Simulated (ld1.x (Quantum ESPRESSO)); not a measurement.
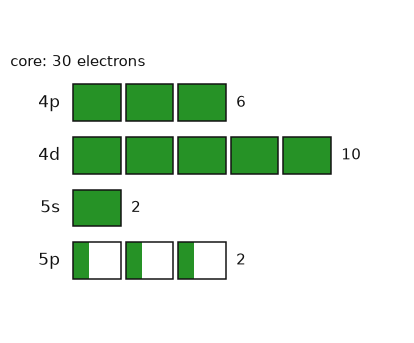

*The valence shells of the reference configuration: a box for each of the 2l + 1 orbitals, shaded by the share of the shell that is filled, with the electron count at the right. The shells are those of the unaltered input.*

**Pseudopotential generation for Sn**

Tin (Sn, Z = 50), core [Ar] 3d10 4s2, reference valence 4p6 4d10 5s2 5p2, valence charge 20. (This line and the method describe the unaltered input from which the odd one was made.) Level asked for: TM potential, PBE, fully relativistic, made with ld1.x (Quantum ESPRESSO) 7.5.

### Input file
```
 &input
   title='Sn', zed=50., rel=2, dft='PBE', iswitch=3,
   config='[Kr] 4d10 5s2 5p2', rel_dist='average',
   nld=5, rlderiv=1.70, eminld=-9.0, emaxld=5.0, deld=0.04
 /
 &inputp
   pseudotype=2, tm=.true., lloc=-1, rcloc=0.80,
   nlcc=.true., new_core_ps=.true.,
   file_pseudopw='Sn.UPF', file_wfcaegen='ae.wfc', file_wfcncgen='nc.wfc', file_beta='beta', file_chi='chi'
 /
3
5S  1  0   2.00   0.00  1.55  1.55  0.0
4P  2  1   6.00   0.30  1.40  1.40  0.0
4D  3  2  10.00   0.00  0.95  0.95  0.0
 &test
   configts(1)='4p6 4d10 5s2 5p2'
 /
```

Hardware: 1 CPU thread, shared host.

Launched with:
```bash
ld1.x < Sn.in > Sn.out
```

### Output
```
     Program LD1 v.7.5

 %%%%%%%%%%%%%%%%%%%%%%%%%%%%%%%%%%%%%%%%%%%%%%%%%%%%%%%%%%%%%%%%%%%%%%%%%%%%%%
     Error in routine ld1_readin (1):
     unbound states must be empty
 %%%%%%%%%%%%%%%%%%%%%%%%%%%%%%%%%%%%%%%%%%%%%%%%%%%%%%%%%%%%%%%%%%%%%%%%%%%%%%

     stopping ...
```

### Outcome

```
quantity                   value
 outcome  refused by the program
```

### What went wrong

This input holds a deliberate fault: an energy typed for the occupied state 4P. The generator stopped with the message “ld1_readin: unbound states must be empty”.

Timing: the calculation behind this lasted 0.01 s of wall time on one thread (processor not recorded).
